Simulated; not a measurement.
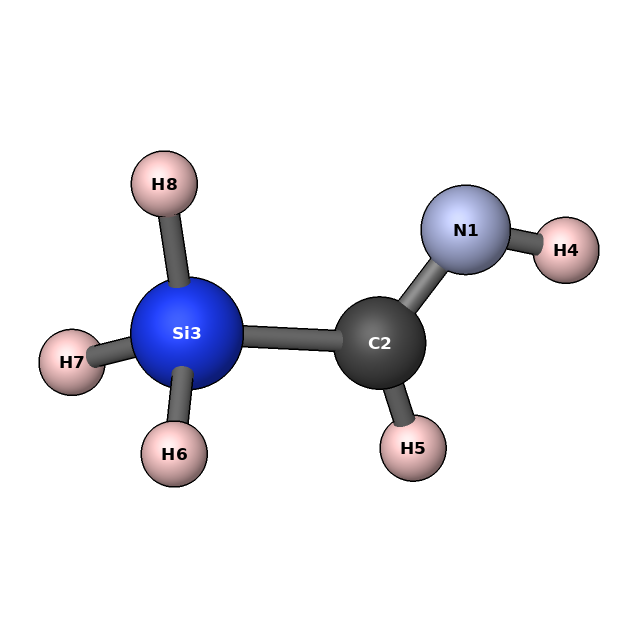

The questions are on Mulliken charges. The computed structure is the end point of a PBE0-D4/def2-TZVP optimisation. No frequency run is at hand to confirm it as a minimum. Properties computed with RKS PBE0-D4/def2-TZVP.

> Which atom carries the highest charge (most positive or least negative)?

H4 (0.21 e).

> And the lowest?

N1 (−0.30 e).

List the Mulliken charges.

| atom | value (e) |
| --- | --- |
| N1 | −0.30 |
| C2 | −0.16 |
| Si3 | 0.20 |
| H4 | 0.21 |
| H5 | 0.10 |
| H6 | −0.02 |
| H7 | −0.02 |
| H8 | −0.01 |

Mulliken values depend strongly on the basis set and can even reverse the polarity of a bond.

Run time: a run of the PBE0-D4/def2-TZVP calculation behind this (8 atoms in its input) needed 11 s of wall time on 2 threads of Arm Neoverse V2. The host was shared, so the time is rough. The program was a development build.
